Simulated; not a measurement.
# Electron bands of 1T-MgBr₂ 3 layers in an electric field

1T-MgBr₂ 3 layers; a = 3.821 Å in the plane. A PBE calculation by the program (a plane-wave cutoff of 420 eV and 12 × 12 × 1 k-points). The field stands at right angles to the layer. Each panel has its zero at its own valence-band top.

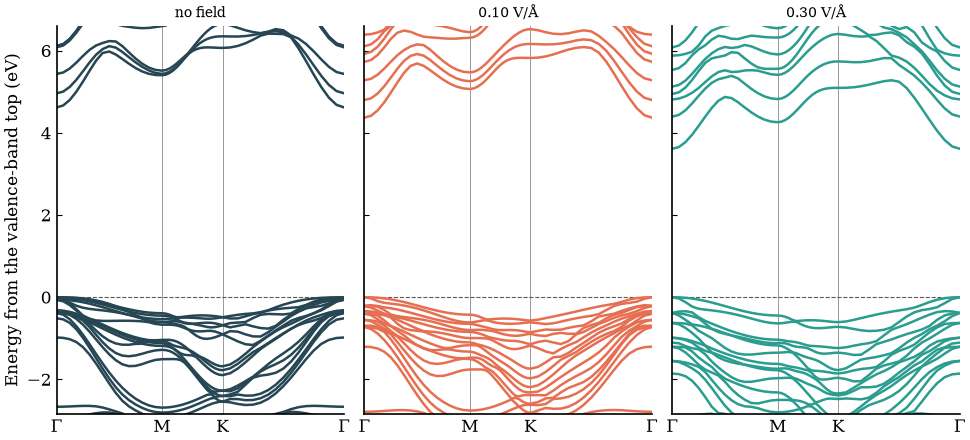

| field | gap on the path (eV) | smallest vertical gap (eV) | valence top | conduction bottom |
| --- | --- | --- | --- | --- |
| no field | 4.62 | 4.62 | Γ | Γ |
| 0.10 V/Å | 4.37 | 4.37 | Γ | Γ |
| 0.30 V/Å | 3.61 | 3.61 | Γ | Γ |

The gap on this path is largest with no field, 4.62 eV, and smallest with 0.30 V/Å, 3.61 eV. PBE as a rule gives too small a gap, so the measured one is probably larger. The run leaves out spin–orbit coupling, which splits some of these bands by up to a few tenths of an eV.

Run times and hardware (PBE-D3(BJ), MgBr2, 9 atoms, k-mesh 12×12×1, cutoff 420 eV), all on 4 threads of Intel Xeon at 2.50GHz (Skylake/Cascade Lake), shared host:

| run | runs | wall time |
| --- | --- | --- |
| SCF, bands and DOS | 1 | 41 s |
| SCF and bands | 2 | 45 to 46 s each |
